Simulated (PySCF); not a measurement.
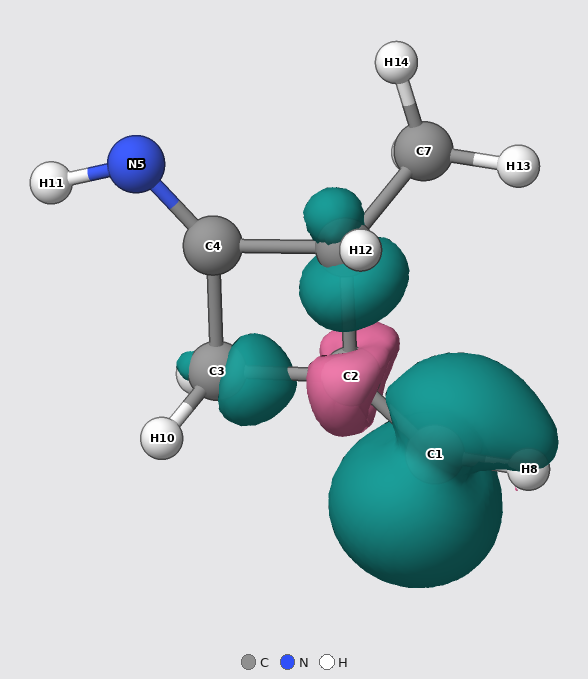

The picture shows: C$_{6}$H$_{8}$N (doublet). Isosurfaces of the spin density at +0.03 (teal) and −0.03 e/Å³ (pink), seen across its widest extent.

Geometry: GFN2-xTB.

The calculation used UKS B3LYP, pcH-1 on C H N, non-relativistic, mean-field spin-orbit, GIAO in PySCF 2.14.0, density-fitted response routines.

```xyz
15

C    -0.6442    1.6288   -1.6391
C    -0.5368    0.6034   -0.8842
C    -1.5264   -0.3561   -0.2450
C    -0.3575   -1.0840    0.3837
N    -0.1825   -2.0583    1.1439
C     0.6591   -0.1643   -0.2390
C     1.5184    0.6326    0.7245
H    -0.0624    2.3650   -2.1360
H    -2.2103    0.1098    0.4656
H    -2.1064   -0.9490   -0.9532
H    -1.0284   -2.5354    1.4505
H     1.2807   -0.6572   -0.9896
H     2.1376    1.3447    0.1840
H     2.1585   -0.0490    1.2804
H     0.8961    1.1770    1.4316
```

Q: Which atoms carry the spin?

A: The unpaired spin (1 electron) lies mostly on C1 (about 0.8) and C6 (about 0.1), in electrons by Hirshfeld's partition.

Timing: the PySCF run behind this (15 atoms in its input) took 47 s (wall time) on one thread of Arm Neoverse V2, with a peak memory of 1 GiB. The host was shared with other jobs.
